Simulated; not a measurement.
# ErB: one candidate of a structure search

Where does this trial cell of ErB go when cell and atoms are let free?

Method: DFT PBE, scalar-relativistic, plane waves, PAW; 4f electrons in the core of a trivalent norm-conserving potential.

1 further run of the same task is left out (it didn't finish).

### 1 The starting structure

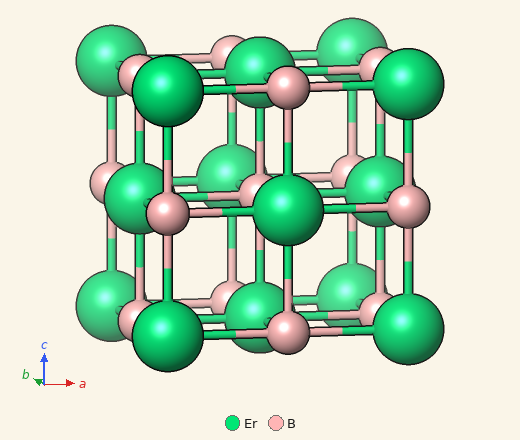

Start, viewed slightly off an axis; erbium green, boron pink. Atoms on the faces are drawn again on the opposite ones. The cell drawn here is the conventional one.

Coordinates:

```
CELL_PARAMETERS angstrom
0.00000 2.42344 2.42344
2.42344 0.00000 2.42344
2.42344 2.42344 0.00000
ATOMIC_POSITIONS crystal
Er 0.00000 0.00000 0.00000
B 0.50000 0.50000 0.50000
```

Recipe of the guess: species swapped into a database cell of CeS (Fm-3m, No. 225), with Er on the Ce sites and B on the S sites. Its size is a rough estimate.

### 2 Probe: one point on a coarse mesh

Contents of input.yaml:

```yaml
crystal:
  lattice:
    - [0.0, 2.42343919, 2.42343919]
    - [2.42343919, 0.0, 2.42343919]
    - [2.42343919, 2.42343919, 0.0]
  atoms:
    - { symbol: Er, position: [0.0, 0.0, 0.0] }
    - { symbol: B, position: [0.5, 0.5, 0.5] }
basis:
  ecutwfc: 770
kpoints:
  mp_grid: { grid: [6, 6, 6] }
hamiltonian:
  xc: pbe
  pseudopotentials:
    kind: paw
    paw: { Er: "pseudopotentials/pbe/nc/lanthanide_3plus/Er.nc.paw" }
scf:
  occupations: { method: gaussian, width: 0.1 }
  lower_state_search: "off"
output:
  forces: true
  stress: true
  eigenvalues: true
```

Run with:

```
$ dft run input.yaml --threads 1 --pin off --max-ram 2560MiB --backend cpu --events-out ev --progress --plain --runs-dir out
```

What it wrote, shortened:

```text
[...]
SCF converged after 6 iterations
Free energy (F): -1382.963069 eV
[...]
E sigma→0 (E₀):  -1382.956278 eV
Entropy (-TS):   -0.013581 eV (-6.790 meV/atom)
Fermi energy:    12.386062 eV
[...]
--- Forces (eV/Å), atoms counted from 1 ---
  atom   1  Er    -0.00000000     0.00000000     0.00000000
  atom   2  B      0.00000000     0.00000000     0.00000000
[...]
--- Stress (GPa, compression-positive) ---
       35.695832       0.000000       0.000000
       -0.000000      35.695832      -0.000000
        0.000000       0.000000      35.695832
  P = ⅓ Tr σ = 35.6958 GPa (356.958 kbar)
--- Band table (eV; the first three rows and the last of 16) ---
  k-point 0: bands = ["-35.7553", "-9.4690", "-9.4690", "-9.4690", "4.0665", "15.6179", "15.6179", "15.6179", "15.8705", "15.8705", "15.8705"]
[...]
```

Run time: 0.8 s. Hardware: 1 thread of Arm Neoverse V2, shared host; peak memory 0.26 GiB.

Read-out: pressure 35.7 GPa, largest force 0.00 eV/Å, gap on this mesh none (metal). A guess like this is first relaxed loosely on the coarse mesh.

### 3 Coarse relaxation

Changes to input.yaml since step 2:

```diff
@@ -24 +24,6 @@
   eigenvalues: true
+relax:
+  adjacent_minimum: "off"
+  f_tol: 0.04
+  max_steps: 70
+  cell: { stress_tol: 0.4 }
```

Run with:

```
$ dft run input.yaml --threads 1 --pin off --max-ram 2560MiB --backend cpu --events-out ev --progress --plain --runs-dir out
```

What it wrote:

```text
Warning: RAYON_NUM_THREADS=1 ignored (pool sized by the plan → 1); use --threads N
Er: read from a norm-conserving record beside PAW files; such a site has no one-centre terms, and under a hybrid no exact exchange with its core (scaled_semilocal), whatever hamiltonian.pseudopotentials.frozen_core_exchange says
Engine: dft, aarch64-unknown-linux-gnu
Pseudopotentials: kind: paw
Pseudopotential: Er, nc, valence charge 11, recommended cutoff 761.918815 eV (normal), <dir>
Pseudopotential: B, paw, valence charge 3, recommended cutoff 420 eV (normal), B.paw
Functional definition: PBE
  parameter kappa = 0.804
  parameter beta = 0.06672455060314922
  exchange = pbe_x(kappa = kappa, mu = beta*pi^2/3)
  correlation = pbe_c(beta = beta)
Crystal: 2 atoms, lattice volume = 28.466 Å³
Basis set: ecut = 770 eV, 1411 PW (Γ), exchange–correlation on 64×64×64 points (8 copies of the dense FFT grid, shifted against one another)
Bands: 11, of which v1, the nominal top of the filled ones, is band 7 counted from 1 (6 counted from 0)
Symmetry: 48 space group operations
Space group: Fm-3m (ITA 225), of the structure as read, at distance tolerance 3.1e-5 Å
k-points: 16 of 216
Non-local potential: Er, projectors of the file, l = 0: 2, l = 1: 2, l = 2: 2, l = 3: 1
Non-local potential: B, projectors of the file, l = 0: 2, l = 1: 2, l = 2: 1
PAW form: soft (Blöchl's): semilocal exchange-correlation on the pseudo side does not see the compensation charge
PAW one-centre angular grid: B, 110 points (default); XC on 64 Gauss nodes
Initial density: superposition of atomic densities (chi_scale 0.1, normalization cell, long waves kept (reshape's long-wave potential 0.00 eV rms))
Initial wavefunctions: pseudopotential atomic-orbital guess
Functional: x = pbe(κ = 0.804, μ = 0.2195149727645171), c = pbe(β = 0.06672455060314922)
SCF iter   1: F=—  HF=-1383.205523 eV  |F-HF|=—  |Δ(HF+E_count)|=         —  Δρ=4.45e-2  dr2=8.34e-1  ethr=3.10e-3  ⟨swp⟩=5.1  Hψ=936  notcnv=0
preconditioner: auto → none  [metal: Δε(μ)=0.060 eV  Ē_g=17.213 eV  σ=0.100 eV  W_gap=0.32  n_scr=8 (ndim 8)  ℏωp=24.1 eV  f_vac=0.000  D(μ)=5.09/eV (n_scr^D=88)  sad-step TF]
SCF iter   2: F=—  HF=-1382.995511 eV  |F-HF|=—  |Δ(HF+E_count)|=   2.10e-1  Δρ=1.89e-2  dr2=1.37e-1  ethr=3.10e-3  ⟨swp⟩=2.0  Hψ=350  notcnv=0  defer=3
SCF iter   3: F=—  HF=-1382.962810 eV  |F-HF|=—  |Δ(HF+E_count)|=   3.27e-2  Δρ=2.71e-3  dr2=1.56e-3  ethr=9.76e-4  ⟨swp⟩=2.0  Hψ=282  notcnv=0  defer=3
SCF iter   4: F=—  HF=-1382.963092 eV  |F-HF|=—  |Δ(HF+E_count)|=   2.82e-4  Δρ=4.33e-4  dr2=6.76e-5  ethr=1.11e-5  ⟨swp⟩=2.3  Hψ=246  notcnv=0  defer=3
SCF iter   5: F=—  HF=-1382.963069 eV  |F-HF|=—  |Δ(HF+E_count)|=   2.27e-5  Δρ=8.12e-5  dr2=1.84e-6  ethr=4.83e-7  ⟨swp⟩=2.1  Hψ=277  notcnv=0  defer=3
SCF iter   6: F=-1382.963069 eV  HF=-1382.963069 eV  |F-HF|=6.62e-9  |Δ(HF+E_count)|=   4.61e-7  Δρ=1.00e-5  dr2=1.88e-8  ethr=7.14e-10  ⟨swp⟩=7.6  Hψ=933  notcnv=0
SCF 1 converged in 6 iterations: F = -1382.963069 eV  dr2 = 1.88e-8
relax step   1: F+E_penalty+E_count = -1382.96306867 eV  Δ(F+E_penalty+E_count) = +0.000e0 eV  max|allowed force component| = 2.564e-30 eV/Å  Δτ_max = 0.0000 Å  P = +35.696 GPa  Ω = 28.466 Å³  (6 SCF iters, dr2 threshold 1.00e-7 eV, accepted)
Crystal: 2 atoms, lattice volume = 32.835 Å³
Basis set: ecut = 770 eV, 1639 PW (Γ), exchange–correlation on 64×64×64 points (8 copies of the dense FFT grid, shifted against one another)
Initial density: handed on by an earlier stage of this run
Initial wavefunctions: those handed on with the density
iter 1 solved again at ethr=1.73e-4 eV; its pass at ethr=3.10e-3 eV (dr2=2.42e-2 eV) is discarded
SCF iter   1: F=—  HF=-1383.592819 eV  |F-HF|=—  |Δ(HF+E_count)|=         —  Δρ=7.48e-3  dr2=2.48e-2  ethr=1.73e-4  ⟨swp⟩=1.0  Hψ=1451  notcnv=0
preconditioner: auto → none  [metal: Δε(μ)=0.070 eV  Ē_g=6.940 eV  σ=0.100 eV  W_gap=0.34  n_scr=8 (ndim 8)  ℏωp=15.9 eV  f_vac=0.000  D(μ)=3.42/eV (n_scr^D=58)]
SCF iter   2: F=—  HF=-1383.585919 eV  |F-HF|=—  |Δ(HF+E_count)|=   6.90e-3  Δρ=1.87e-3  dr2=9.91e-4  ethr=1.73e-4  ⟨swp⟩=2.0  Hψ=272  notcnv=0
SCF iter   3: F=—  HF=-1383.585721 eV  |F-HF|=—  |Δ(HF+E_count)|=   1.99e-4  Δρ=9.65e-4  dr2=1.84e-4  ethr=7.08e-6  ⟨swp⟩=2.6  Hψ=285  notcnv=0
SCF iter   4: F=—  HF=-1383.585725 eV  |F-HF|=—  |Δ(HF+E_count)|=   4.54e-6  Δρ=9.72e-5  dr2=9.53e-7  ethr=1.31e-6  ⟨swp⟩=2.0  Hψ=219  notcnv=0
SCF iter   5: F=-1383.585726 eV  HF=-1383.585726 eV  |F-HF|=1.48e-8  |Δ(HF+E_count)|=   6.67e-7  Δρ=1.27e-5  dr2=2.00e-8  ethr=1.43e-9  ⟨swp⟩=6.3  Hψ=910  notcnv=0
SCF 2 converged in 5 iterations: F = -1383.585726 eV  dr2 = 2.00e-8
relax step   2: F+E_penalty+E_count = -1383.58572583 eV  Δ(F+E_penalty+E_count) = -6.227e-1 eV  max|allowed force component| = 1.331e-30 eV/Å  Δτ_max = 0.0000 Å  P = +11.965 GPa  Ω = 32.835 Å³  energy of the carried Pulay correction = -2.756e-4 eV  (5 SCF iters, dr2 threshold 2.00e-7 eV, accepted)
Crystal: 2 atoms, lattice volume = 35.582 Å³
Basis set: ecut = 770 eV, 1759 PW (Γ), exchange–correlation on 64×64×64 points (8 copies of the dense FFT grid, shifted against one another)
iter 1 solved again at ethr=5.21e-5 eV; its pass at ethr=3.10e-3 eV (dr2=7.30e-3 eV) is discarded
SCF iter   1: F=—  HF=-1383.706913 eV  |F-HF|=—  |Δ(HF+E_count)|=         —  Δρ=3.84e-3  dr2=7.42e-3  ethr=5.21e-5  ⟨swp⟩=1.3  Hψ=1389  notcnv=0
preconditioner: auto → none  [metal: Δε(μ)=0.071 eV  Ē_g=6.643 eV  σ=0.100 eV  W_gap=0.36  n_scr=8 (ndim 8)  ℏωp=15.2 eV  f_vac=0.000  D(μ)=3.54/eV (n_scr^D=58)]
SCF iter   2: F=—  HF=-1383.704872 eV  |F-HF|=—  |Δ(HF+E_count)|=   2.04e-3  Δρ=1.00e-3  dr2=3.48e-4  ethr=5.21e-5  ⟨swp⟩=2.0  Hψ=221  notcnv=0
SCF iter   3: F=—  HF=-1383.704795 eV  |F-HF|=—  |Δ(HF+E_count)|=   7.69e-5  Δρ=5.15e-4  dr2=6.09e-5  ethr=2.48e-6  ⟨swp⟩=2.4  Hψ=270  notcnv=0
SCF iter   4: F=—  HF=-1383.704797 eV  |F-HF|=—  |Δ(HF+E_count)|=   1.60e-6  Δρ=7.69e-5  dr2=7.00e-7  ethr=4.35e-7  ⟨swp⟩=2.3  Hψ=233  notcnv=0
SCF iter   5: F=-1383.704797 eV  HF=-1383.704797 eV  |F-HF|=8.08e-9  |Δ(HF+E_count)|=   4.06e-7  Δρ=9.21e-6  dr2=1.12e-8  ethr=1.43e-9  ⟨swp⟩=5.8  Hψ=886  notcnv=0
SCF 3 converged in 5 iterations: F = -1383.704797 eV  dr2 = 1.12e-8
relax step   3: F+E_penalty+E_count = -1383.70479730 eV  Δ(F+E_penalty+E_count) = -1.191e-1 eV  max|allowed force component| = 1.413e-30 eV/Å  Δτ_max = 0.0000 Å  P = +2.486 GPa  Ω = 35.582 Å³  energy of the carried Pulay correction = -4.298e-4 eV  (5 SCF iters, dr2 threshold 2.00e-7 eV, accepted)
Crystal: 2 atoms, lattice volume = 36.380 Å³
Basis set: ecut = 770 eV, 1807 PW (Γ), exchange–correlation on 64×64×64 points (8 copies of the dense FFT grid, shifted against one another)
iter 1 solved again at ethr=3.53e-6 eV; its pass at ethr=3.10e-3 eV (dr2=4.94e-4 eV) is discarded
SCF iter   1: F=—  HF=-1383.711713 eV  |F-HF|=—  |Δ(HF+E_count)|=         —  Δρ=9.88e-4  dr2=5.01e-4  ethr=3.53e-6  ⟨swp⟩=2.0  Hψ=1378  notcnv=0
preconditioner: auto → none  [metal: Δε(μ)=0.036 eV  Ē_g=6.550 eV  σ=0.100 eV  W_gap=0.19  n_scr=8 (ndim 8)  ℏωp=15.1 eV  f_vac=0.000  D(μ)=3.53/eV (n_scr^D=58)]
SCF iter   2: F=—  HF=-1383.711574 eV  |F-HF|=—  |Δ(HF+E_count)|=   1.39e-4  Δρ=2.65e-4  dr2=2.58e-5  ethr=3.53e-6  ⟨swp⟩=2.0  Hψ=221  notcnv=0
SCF iter   3: F=—  HF=-1383.711571 eV  |F-HF|=—  |Δ(HF+E_count)|=   2.61e-6  Δρ=1.34e-4  dr2=4.40e-6  ethr=1.84e-7  ⟨swp⟩=2.4  Hψ=254  notcnv=0
SCF iter   4: F=-1383.711571 eV  HF=-1383.711571 eV  |F-HF|=2.12e-8  |Δ(HF+E_count)|=   4.77e-8  Δρ=2.30e-5  dr2=6.55e-8  ethr=1.43e-9  ⟨swp⟩=4.2  Hψ=884  notcnv=0
SCF 4 converged in 4 iterations: F = -1383.711571 eV  dr2 = 6.55e-8
relax step   4: F+E_penalty+E_count = -1383.71157143 eV  Δ(F+E_penalty+E_count) = -6.774e-3 eV  max|allowed force component| = 1.397e-30 eV/Å  Δτ_max = 0.0000 Å  P = +0.286 GPa  Ω = 36.380 Å³  energy of the carried Pulay correction = -4.722e-4 eV  (4 SCF iters, dr2 threshold 2.00e-7 eV, accepted)
Basis set: ecut = 770 eV, 1807 PW (Γ), exchange–correlation on 72×72×72 points (8 copies of the dense FFT grid, shifted against one another)
Initial wavefunctions: pseudopotential atomic-orbital guess (no wavefunctions were taken with the density)
iter 1 solved again at ethr=7.97e-8 eV; its pass at ethr=3.10e-3 eV (dr2=1.12e-5 eV) is discarded
SCF iter   1: F=—  HF=-1383.717182 eV  |F-HF|=—  |Δ(HF+E_count)|=         —  Δρ=5.72e-4  dr2=7.52e-6  ethr=7.97e-8  ⟨swp⟩=3.1  Hψ=1492  notcnv=0
preconditioner: auto → none  [metal: Δε(μ)=0.036 eV  Ē_g=6.554 eV  σ=0.100 eV  W_gap=0.20  n_scr=8 (ndim 8)  ℏωp=15.1 eV  f_vac=0.000  D(μ)=3.53/eV (n_scr^D=58)]
SCF iter   2: F=—  HF=-1383.717204 eV  |F-HF|=—  |Δ(HF+E_count)|=   2.20e-5  Δρ=2.87e-4  dr2=1.81e-6  ethr=5.37e-8  ⟨swp⟩=2.0  Hψ=237  notcnv=0
SCF iter   3: F=—  HF=-1383.717213 eV  |F-HF|=—  |Δ(HF+E_count)|=   9.59e-6  Δρ=9.46e-6  dr2=2.20e-8  ethr=1.29e-8  ⟨swp⟩=2.2  Hψ=277  notcnv=0
SCF iter   4: F=—  HF=-1383.717213 eV  |F-HF|=—  |Δ(HF+E_count)|=   3.64e-9  Δρ=2.99e-6  dr2=3.26e-9  ethr=9.14e-12  ⟨swp⟩=6.6  Hψ=850  notcnv=0
SCF iter   5: F=-1383.717213 eV  HF=-1383.717213 eV  |F-HF|=1.59e-11  |Δ(HF+E_count)|=  3.22e-10  Δρ=9.07e-7  dr2=1.76e-10  ethr=9.14e-12  ⟨swp⟩=4.8  Hψ=598  notcnv=0
SCF 5 converged in 5 iterations: F = -1383.717213 eV  dr2 = 1.76e-10
relax step   5: F+E_penalty+E_count = -1383.71721336 eV  Δ(F+E_penalty+E_count) = -5.642e-3 eV  max|allowed force component| = 1.216e-30 eV/Å  Δτ_max = 0.0000 Å  P = +0.590 GPa  Ω = 36.380 Å³  stress off target by 5.90e-1 GPa  SCF on the basis re-selected at this cell (its energy is not comparable with the rows above)  (5 SCF iters)
basis re-selected at this cell: Δ(F+E_penalty+E_count) = -5.642e-3 eV, ΔP = +0.305 GPa vs the last step (what re-selecting the basis moved, of the pressure what is left beyond the Pulay correction that the steps carried, after the strain that the cell walked since its last selection, with what the two solves' SCF thresholds leave and, on support functions, any second-order correction that the steps lacked; it is no measure of the basis error at this ecutwfc). The dense FFT grid was sized anew with the basis: this SCF ran on 36×36×36 points, the steps before it on 32×32×32, so part of this shift can come from that change (see relax.cell in the input reference). This SCF's stress stands 5.90e-1 GPa from its target on what of the cell is left free (relax.cell.stress_tol is 4.00e-1 GPa) and its largest allowed force component is 1.22e-30 eV/Å (relax.f_tol is 4.00e-2 eV/Å): not within both, so this SCF does not close the relaxation
Crystal: 2 atoms, lattice volume = 36.607 Å³
iter 1 solved again at ethr=3.62e-7 eV; its pass at ethr=3.10e-3 eV (dr2=5.07e-5 eV) is discarded
SCF iter   1: F=—  HF=-1383.717646 eV  |F-HF|=—  |Δ(HF+E_count)|=         —  Δρ=2.71e-4  dr2=3.81e-5  ethr=3.62e-7  ⟨swp⟩=2.0  Hψ=1313  notcnv=0
preconditioner: auto → none  [metal: Δε(μ)=0.041 eV  Ē_g=6.529 eV  σ=0.100 eV  W_gap=0.22  n_scr=8 (ndim 8)  ℏωp=15.0 eV  f_vac=0.000  D(μ)=3.53/eV (n_scr^D=58)]
SCF iter   2: F=—  HF=-1383.717635 eV  |F-HF|=—  |Δ(HF+E_count)|=   1.06e-5  Δρ=7.36e-5  dr2=2.20e-6  ethr=2.72e-7  ⟨swp⟩=2.0  Hψ=221  notcnv=0
SCF iter   3: F=—  HF=-1383.717635 eV  |F-HF|=—  |Δ(HF+E_count)|=   5.90e-7  Δρ=3.73e-5  dr2=3.58e-7  ethr=1.43e-9  ⟨swp⟩=7.3  Hψ=958  notcnv=0
SCF iter   4: F=-1383.717635 eV  HF=-1383.717635 eV  |F-HF|=1.89e-9  |Δ(HF+E_count)|=   1.81e-8  Δρ=6.15e-6  dr2=4.71e-9  ethr=1.43e-9  ⟨swp⟩=5.0  Hψ=769  notcnv=0
SCF 6 converged in 4 iterations: F = -1383.717635 eV  dr2 = 4.71e-9
relax step   6: F+E_penalty+E_count = -1383.71763486 eV  Δ(F+E_penalty+E_count) = -4.215e-4 eV  max|allowed force component| = 5.128e-30 eV/Å  Δτ_max = 0.0000 Å  P = +0.022 GPa  Ω = 36.607 Å³  energy of the carried Pulay correction = -9.172e-6 eV  (4 SCF iters, dr2 threshold 2.00e-7 eV, accepted)
iter 1 solved again at ethr=4.05e-8 eV; its pass at ethr=3.10e-3 eV (dr2=5.67e-6 eV) is discarded
SCF iter   1: F=—  HF=-1383.717645 eV  |F-HF|=—  |Δ(HF+E_count)|=         —  Δρ=7.14e-6  dr2=5.09e-9  ethr=4.05e-8  ⟨swp⟩=3.1  Hψ=1496  notcnv=0
preconditioner: auto → none  [metal: Δε(μ)=0.041 eV  Ē_g=6.530 eV  σ=0.100 eV  W_gap=0.22  n_scr=8 (ndim 8)  ℏωp=15.0 eV  f_vac=0.000  D(μ)=3.53/eV (n_scr^D=58)]
SCF iter   2: F=—  HF=-1383.717645 eV  |F-HF|=—  |Δ(HF+E_count)|=   4.71e-7  Δρ=3.48e-6  dr2=1.35e-9  ethr=3.64e-11  ⟨swp⟩=2.9  Hψ=314  notcnv=0
SCF iter   3: F=-1383.717645 eV  HF=-1383.717645 eV  |F-HF|=4.26e-10  |Δ(HF+E_count)|=   1.51e-9  Δρ=1.21e-6  dr2=7.07e-10  ethr=9.14e-12  ⟨swp⟩=6.7  Hψ=852  notcnv=0
SCF 7 converged in 3 iterations: F = -1383.717645 eV  dr2 = 7.07e-10
relax step   7: F+E_penalty+E_count = -1383.71764473 eV  Δ(F+E_penalty+E_count) = -9.863e-6 eV  max|allowed force component| = 6.442e-30 eV/Å  Δτ_max = 0.0000 Å  P = +0.022 GPa  Ω = 36.607 Å³  stress off target by 2.23e-2 GPa  SCF on the basis re-selected at this cell (its energy is not comparable with the rows above)  (3 SCF iters)
basis re-selected at this cell: Δ(F+E_penalty+E_count) = -9.863e-6 eV, ΔP = +0.000 GPa vs the last step (what re-selecting the basis moved, of the pressure what is left beyond the Pulay correction that the steps carried, after the strain that the cell walked since its last selection, with what the two solves' SCF thresholds leave and, on support functions, any second-order correction that the steps lacked; it is no measure of the basis error at this ecutwfc). This SCF's stress stands 2.23e-2 GPa from its target on what of the cell is left free (relax.cell.stress_tol is 4.00e-1 GPa) and its largest allowed force component is 6.44e-30 eV/Å (relax.f_tol is 4.00e-2 eV/Å): within both
SCF converged after 3 iterations
Free energy (F): -1383.717645 eV
Harris-Foulkes:  -1383.717645 eV  (|F-HF|=4.26e-10)
Internal energy: -1383.700009 eV  (E = F + TS)
E sigma→0 (E₀):  -1383.708827 eV
Entropy (-TS):   -0.017636 eV (-8.818 meV/atom)
Fermi energy:    9.275381 eV
--- Per-component energies (eV) ---
  E_band       = -122.745939
  E_kinetic    = 346.521588
  E_local      = -574.787947  (includes V_loc(G=0)·N_el)
  E_nonlocal   = 7.485522
  E_hartree    = 172.156853
  E_xc         = -344.149932
  E_vxc        = -243.678675  (∫ρ·V_xc dr)
  E_paw        = -78.506575  (= ΣΔE_a)
  E_vpaw       = -2.599917  (= ΣTr[D̂ρ^β])
  E_aug_tail   = -0.000000  (compensation charges beyond the density's cutoff)
  E_ewald      = -912.419518
  E_smearing   = -0.017636  (= −TS)
  E_closure    = 0.000000  (closes the sum)
  Σ components = -1383.717645   (vs F -1383.717645, Δ=0.00e0)
--- Forces (eV/Å), atoms counted from 1 ---
  atom   1  Er    -0.00000000     0.00000000     0.00000000
  atom   2  B      0.00000000    -0.00000000    -0.00000000
  max |Σ_I F_I| component: 1.03e-29 eV/Å
--- Stress (GPa, compression-positive) ---
        0.022255      -0.000000      -0.000000
       -0.000000       0.022255      -0.000000
       -0.000000      -0.000000       0.022255
  P = ⅓ Tr σ = 0.0223 GPa (0.223 kbar)
--- Band table (eV; the first three rows and the last of 16) ---
  k-point 0: bands = ["-40.0461", "-13.7749", "-13.7749", "-13.7749", "1.5427", "12.1022", "12.1022", "12.1022", "12.1773", "12.1773", "12.1773"]
  k-point 1: bands = ["-40.0410", "-13.8776", "-13.7855", "-13.7855", "2.0729", "9.9469", "10.5447", "10.5447", "12.8720", "12.8720", "13.2291"]
  k-point 2: bands = ["-40.0308", "-14.0751", "-13.8066", "-13.8066", "3.4481", "7.6242", "9.2786", "9.2786", "14.0551", "14.2695", "14.2695"]
  k-point 15: bands = ["-40.0189", "-14.0752", "-13.9680", "-13.9172", "3.9639", "8.5617", "8.8964", "9.1470", "12.7279", "15.3523", "16.0004"]
--- Relaxed structure (5 steps of the walk, 5 accepted, 2 SCFs on fresh bases) ---
  F+E_penalty+E_count = -1383.71764473 eV   max|allowed force component| = 6.442e-30 eV/Å   (the final SCF, on the basis selected at the relaxed cell)
  cell:  # Å, volume = 36.6068 Å³
    - [5.891523920929714e-34, 2.635385078892571, 2.635385078892571]
    - [2.635385078892571, -3.948913333388268e-34, 2.635385078892571]
    - [2.635385078892571, 2.635385078892571, 9.20351573441766e-34]
  atoms:
    - { symbol: Er, position: [-2.2351202336496882e-35, 2.2351202336496519e-35, 2.069555771897786e-35] }
    - { symbol: B, position: [0.49999999999999994, 0.49999999999999994, 0.49999999999999994] }
```

It took 6.7 s on 1 thread of Arm Neoverse V2, shared host; peak memory 0.29 GiB.

Step by step:

| step | energy from step 1 (eV/cell) | largest force component (eV/Å) | pressure (GPa) | volume (Å³) |
| --- | --- | --- | --- | --- |
| 1 | 0.0000 | 0.0000 | 35.70 | 28.47 |
| 2 | -0.6227 | 0.0000 | 11.96 | 32.84 |
| 3 | -0.7417 | 0.0000 | 2.49 | 35.58 |
| 4 | -0.7485 | 0.0000 | 0.29 | 36.38 |
| 5 | -0.7541 | 0.0000 | 0.59 | 36.38 |
| 6 | -0.7546 | 0.0000 | 0.02 | 36.61 |
| 7 | -0.7546 | 0.0000 | 0.02 | 36.61 |

Step 1 is the start. Steps 5, 7 each repeat the geometry before them on a plane-wave basis chosen anew, so the energy can jump there without any move.

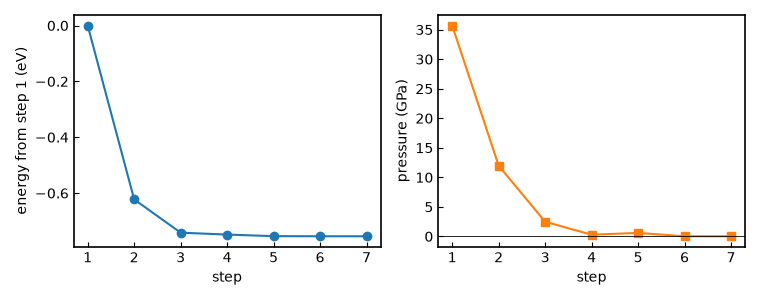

Energy and pressure along the relaxation.

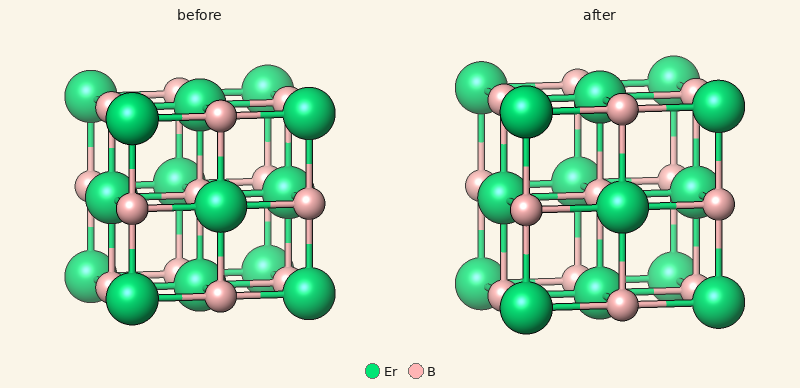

The structure before (left) and after (right) the relaxation, drawn at the same scale.

Lengths and angles in the start's conventional setting:

|  | before | after | change |
| --- | --- | --- | --- |
| a (Å) | 4.847 | 5.271 | +8.7 % |
| b (Å) | 4.847 | 5.271 | +8.7 % |
| c (Å) | 4.847 | 5.271 | +8.7 % |
| volume (Å³/atom) | 14.23 | 18.30 | +28.6 % |
| shortest distance (Å) | 2.423 | 2.635 | +8.7 % |
| space group (0.01 Å) | Fm-3m | Fm-3m | same |

The run keeps the 48 symmetry operations of the start, so it could not have lowered the symmetry.

[end of part 1 of 2]
